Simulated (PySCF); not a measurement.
# NMR shielding calculation, with input and output: C3H9N

- system: C3H9N (Trimethylamine)
- method: GIAO B3LYP/pcSseg-1 NMR shielding, non-relativistic, gas phase (PySCF 2.14.0)

The geometry comes from this level: GFN2-xTB, MD frame at 10500 fs, 150 K. Figures and captions count atoms from 1; the log counts them from 0 in places.

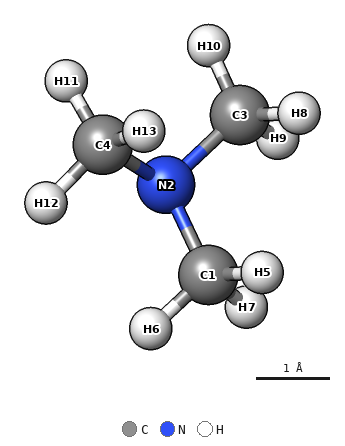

The structure as given in the input (ball-and-stick view, seen at a tilt; atoms are numbered from 1 in the order of the input). Bond lengths as drawn: C–H 1.07 to 1.13 Å and C–N 1.43 to 1.49 Å.

The input:
```
{"job": {"kind": "nmr", "xc": "B3LYP", "basis": "pcSseg-1", "pop": false}, "charge": 0, "multiplicity": 1}
C     -1.747368    -1.635698    -5.912212
N     -0.683093    -1.403223    -4.990578
C      0.094375    -2.610636    -4.771211
C     -1.199319    -0.855396    -3.700579
H     -2.482227    -2.437893    -5.642008
H     -2.242456    -0.684575    -6.147378
H     -1.327912    -1.911390    -6.889477
H     -0.588609    -3.471396    -4.570976
H      0.655490    -2.909349    -5.700057
H      0.832081    -2.458765    -4.013409
H     -0.388656    -0.597173    -3.055341
H     -1.693284     0.109648    -4.013807
H     -1.895991    -1.542225    -3.215870
```

The first line tells a small driver script what to run in PySCF; the rest is the geometry in Å.

Run as:
```bash
OMP_NUM_THREADS=1 python <driver script> task.json out
```

What the program printed:
```
coarse grid: 9904 points
cycle   1  E = -174.3846959588  dE =  1.352e-01  |g| = 3.439e-01  |ddm| = 2.858e+00
cycle   2  E = -174.3712124327  dE =  1.348e-02  |g| = 4.207e-01  |ddm| = 8.459e-01
cycle   3  E = -174.4172374044  dE = -4.602e-02  |g| = 6.280e-02  |ddm| = 4.935e-01
cycle   4  E = -174.4178824292  dE = -6.450e-04  |g| = 2.484e-02  |ddm| = 5.261e-02
cycle   5  E = -174.4179995630  dE = -1.171e-04  |g| = 4.751e-03  |ddm| = 1.791e-02
cycle   6  E = -174.4180041831  dE = -4.620e-06  |g| = 6.247e-04  |ddm| = 4.474e-03
final grid: 92968 points
cycle   7  E = -174.4489929186  dE = -2.223e-05  |g| = 6.097e-03  |ddm| = 1.657e-02
cycle   8  E = -174.4489887374  dE =  4.181e-06  |g| = 7.283e-03  |ddm| = 1.082e-02
cycle   9  E = -174.4490024181  dE = -1.368e-05  |g| = 3.752e-04  |ddm| = 6.227e-03
cycle  10  E = -174.4490024405  dE = -2.236e-08  |g| = 2.027e-04  |ddm| = 4.421e-04
cycle  11  E = -174.4490024484  dE = -7.882e-09  |g| = 2.267e-05  |ddm| = 1.536e-04
cycle  12  E = -174.4490024485  dE = -1.020e-10  |g| = 5.409e-06  |ddm| = 2.649e-05
```

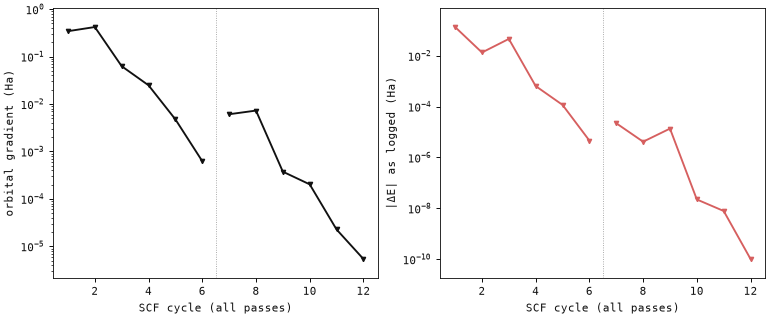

Convergence of the self-consistent field: orbital gradient and size of the energy change against the SCF cycle. The dotted line marks the change from a coarse to the final integration grid. The first 6 cycles use a coarse grid, the final grid takes over at cycle 7, and the field converges after 12 cycles in all.

```
converged SCF energy = -174.4490024485

GIAO shielding tensors (ppm)
atom      isotropic    diamagn.    paramagn.     s11        s22        s33       span
  0 C      132.531     232.681    -100.150    101.605    114.587    181.402     79.797
  1 N      220.518     321.394    -100.875    185.620    234.167    241.768     56.149
  2 C      130.008     241.613    -111.605    101.330    108.963    179.732     78.402
  3 C      127.162     250.970    -123.808     99.580    105.198    176.708     77.128
  4 H       29.686      23.771       5.915     26.671     27.348     35.041      8.370
  5 H       29.085      24.690       4.395     25.046     26.665     35.546     10.500
  6 H       29.194      20.632       8.563     25.318     26.618     35.647     10.330
  7 H       29.741      28.940       0.800     26.815     27.601     34.806      7.992
  8 H       28.617      25.034       3.583     24.887     26.146     34.818      9.931
  9 H       29.754      32.474      -2.720     25.957     27.268     36.036     10.078
 10 H       29.744      37.737      -7.993     26.142     27.427     35.664      9.522
 11 H       28.484      34.344      -5.860     24.571     26.304     34.576     10.005
 12 H       30.052      35.858      -5.806     27.300     27.860     34.995      7.695
```

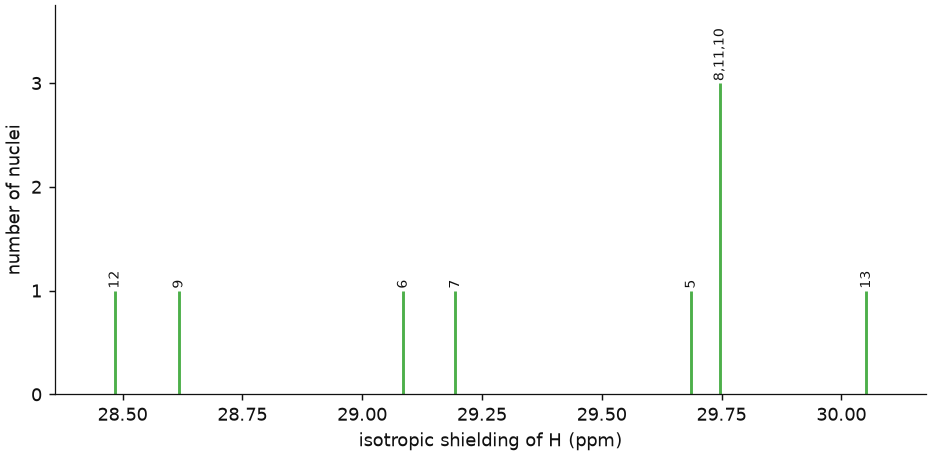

Isotropic shieldings of the hydrogen nuclei in this fixed geometry, labelled by atom number; shielding grows to the right, so chemical shift grows to the left. The least shielded is H12 (28.5 ppm), the most shielded H13 (30.1 ppm).

Summary:

| quantity | value |
| --- | --- |
| outcome | converged |
| total energy | −174.449002 hartree |
| HOMO | −5.90 eV |
| LUMO | 1.11 eV |
| dipole moment | 0.55 D |
| isotropic shielding, C | 127.2 to 132.5 ppm |
| isotropic shielding, N | 220.5 ppm |
| isotropic shielding, H | 28.5 to 30.1 ppm |
| hardware | 1 CPU thread, shared host |
| wall time | 8.2 s |
| peak memory | 0.53 GiB |

Hardware used: one thread of Arm Neoverse V1. The machine was shared with other jobs.
